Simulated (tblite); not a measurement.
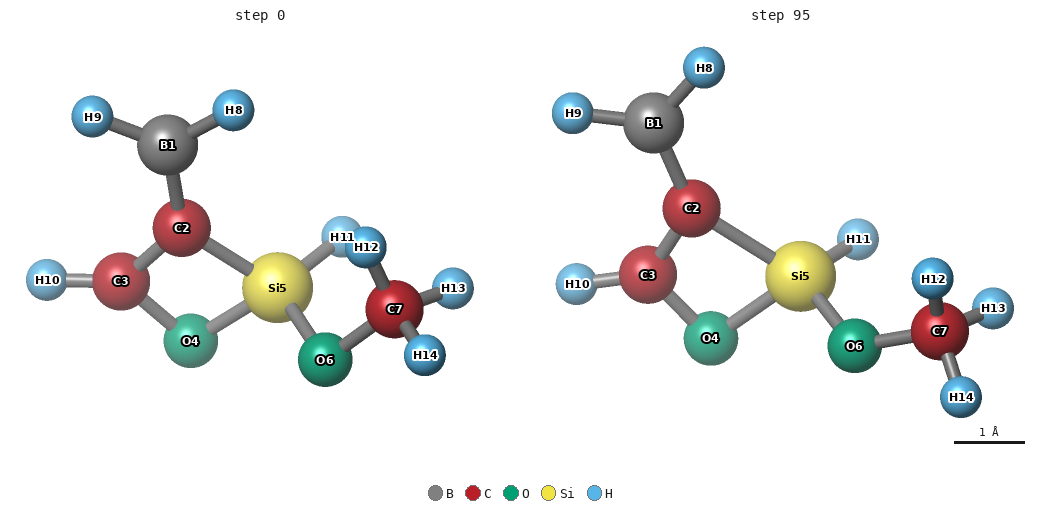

The structure of C₃H₇BO₂Si before (left) and after (right) a relaxation, at one scale.

A ball-and-stick model, seen from a free direction.

Computed with GFN2-xTB geometry optimisation, gas phase (tblite). 

**Describe what moved and what it gained.**

The largest move after the best rigid fit is that of H8, 0.96 Å. Largest moves by element: H 0.96 Å, B 0.61 Å, C 0.48 Å, O 0.34 Å, Si 0.30 Å. Near-neighbour distances that change, for instance: C2–Si5 1.727 → 1.901 Å, Si5–O6 1.741 → 1.608 Å, C3–O4 1.447 → 1.353 Å, O4–Si5 1.657 → 1.712 Å. Among the angles between lasting bonds that change: Si5–O6–C7 108.2° → 128.0°, O4–C3–H10 131.7° → 117.4°, C2–Si5–O6 111.4° → 124.3°. The energy falls by 126.4 kJ/mol in 95 geometry steps.

The GFN2-xTB geometry optimisation behind this (14 atoms in its input) took 0.54 s of wall time on one thread of Arm Neoverse V1, with a peak memory of 0.18 GiB. The host was shared with other jobs.
